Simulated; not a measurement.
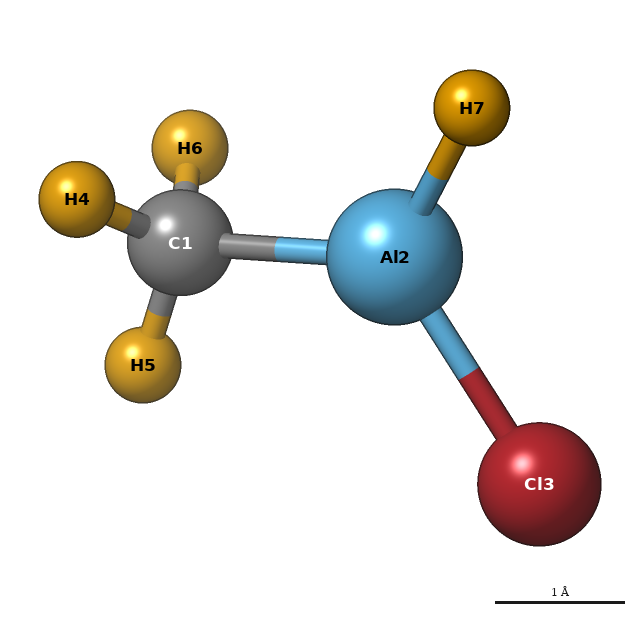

Source: calculation with the program.

Numbered structure. Geometry: relaxed with PBE0-D4/def2-TZVP with one coordinate held away from its value at the minimum.

Q: Describe the coordination of atom 1.

A: C1 has 4 neighbours (Al2 at 1.94, H4 at 1.10, H5 at 1.09, H6 at 1.10 Å); the arrangement is tetrahedral.

Q: Describe the coordination of atom 2.

A: Al2 has 3 neighbours (C1 at 1.94, Cl3 at 2.10, H7 at 1.58 Å); the arrangement is trigonal planar.

Timing: the run behind this (7 atoms in its input) took 9.5 s of wall time on 2 threads (processor not recorded). The program was a development build.
